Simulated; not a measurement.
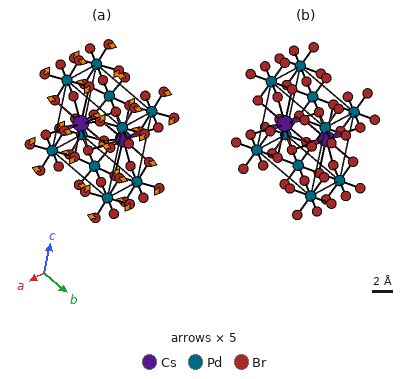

The structure of a crystal of CsPdBr3 (built on the SrTiO3-140 type type) before (left) and after (right) a relaxation, at one scale. The orange arrows give the displacements (the part carried along by the change of the cell is left out), magnified 5 times.

Style: ball-and-stick. Shown: the cell of the calculation, slightly off an axis.

These are results of DFT, PBEsol, plane waves, PAW, not measurements.

Input file:
```yaml
crystal:
  lattice:
    - [-3.7650077, 3.7650077, 5.34873546]
    - [3.7650077, -3.7650077, 5.34873546]
    - [3.7650077, 3.7650077, -5.34873546]
  atoms:
    - { symbol: Cs, position: [0.75, 0.25, 0.5] }
    - { symbol: Cs, position: [0.25, 0.75, 0.5] }
    - { symbol: Pd, position: [0.0, 0.0, 0.0] }
    - { symbol: Pd, position: [0.5, 0.5, 0.0] }
    - { symbol: Br, position: [0.77095745, 0.27095745, 0.0419149] }
    - { symbol: Br, position: [0.27095745, 0.22904255, 0.5] }
    - { symbol: Br, position: [0.72904255, 0.77095745, 0.5] }
    - { symbol: Br, position: [0.22904255, 0.72904255, 0.9580851] }
    - { symbol: Br, position: [0.75, 0.75, 0.0] }
    - { symbol: Br, position: [0.25, 0.25, 0.0] }
kpoints:
  mp_grid: { grid: [4, 4, 4] }
hamiltonian:
  xc: pbesol
scf:
  occupations: { method: fermi_dirac, width: 0.03 }
relax:
  f_tol: 0.01
  cell: {}
  max_steps: 120
output:
  write_density: true
  write_potential: true
  elf: true
  volumetric_format: npy
```

Command:
```bash
dft run input.yaml --threads 4 --pin off --max-ram 4608MiB --backend cpu --events-out ev --progress --plain --runs-dir out
```

Describe what moved and what it gained.

The largest moves relative to the cell, 0.21 Å, are those of Br5, Br6, Br7 and Br8. Br6 goes along [−1 1 0]. Cs and Pd stay in place. The drawn cell changes as follows: a = b = c 7.547 → 7.347 Å (−2.7 %), α 120.2° → 120.0°, β 120.2° → 120.0°, γ 89.7° → 90.0°; the volume changes by −7.5 %. Among the contacts that change: Cs1–Br5 3.934 → 3.676 Å, Cs1–Br10 3.765 → 3.675 Å, Pd3–Br10 2.674 → 2.596 Å, Cs1–Br5 (another image) 3.620 → 3.670 Å. Bond angles that change, for instance: Pd3–Br8–Pd4 170.4° → 179.8°, Cs1–Br8–Cs2 95.3° → 90.0°, Cs1–Br8–Cs1 175.2° → 179.9°. The space group (tolerance 0.01 Å) goes from I4/mcm (No. 140) to Pm-3m (No. 221). Over 3 accepted moves (4 points after the start) the energy falls by 29.1 meV per atom. The largest force component goes from 0.13 to 0.0025 eV/Å. Pressure: −2.70 GPa at the start and 0.00 GPa at the end. The SCF was repeated once at an unchanged geometry on a basis and grid sized afresh for the cell, which shifted the energy by 0.3 meV per atom at most. The run took 30 s on 4 threads of Arm Neoverse V1, on a shared host, peak memory 0.91 GiB.
